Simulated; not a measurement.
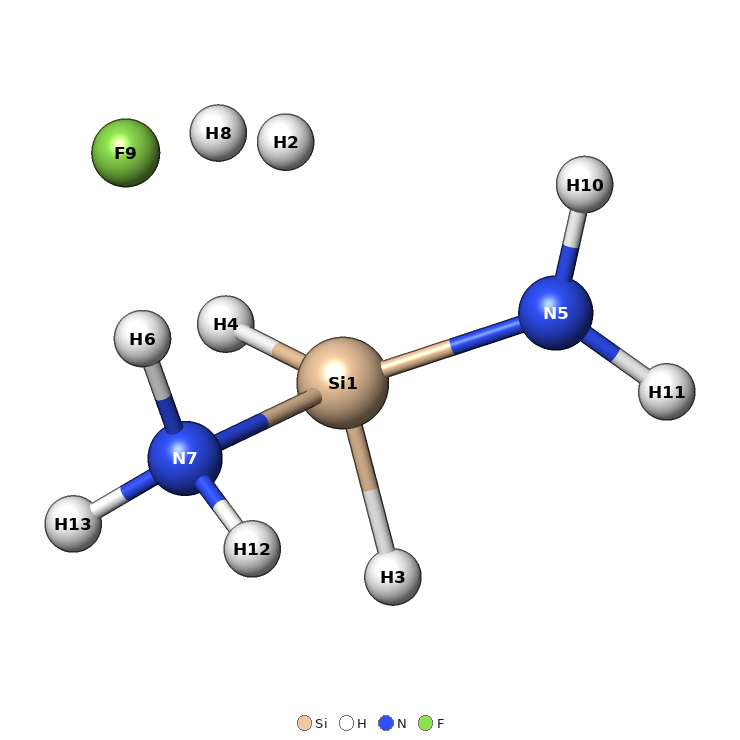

Sticks follow a distance rule. Harmonic vibrations computed with RKS PBE0-D4/def2-TZVP at a stationary point of the same level.

**How many imaginary frequencies does it have?**

A first-order saddle point: one imaginary frequency, 690i cm⁻¹.

**How many vibrational modes are there, and where do they lie?**

33 modes: 690i, 20, 174, 282, 322, 362, 433, 548, 578, 650, 665, 774, 846, 857, 916, 969, 992, 1055, 1077, 1213, 1384, 1535, 1564, 1640, 1657, 2065, 2103, 2218, 2512, 3513, 3590, 3609, 3724 cm⁻¹.

Timing: the PBE0-D4/def2-TZVP vibrational analysis behind this (13 atoms in its input) needed 74 s of wall time on 8 threads of Arm Neoverse V1. The host was shared with other jobs. The program was a development build.
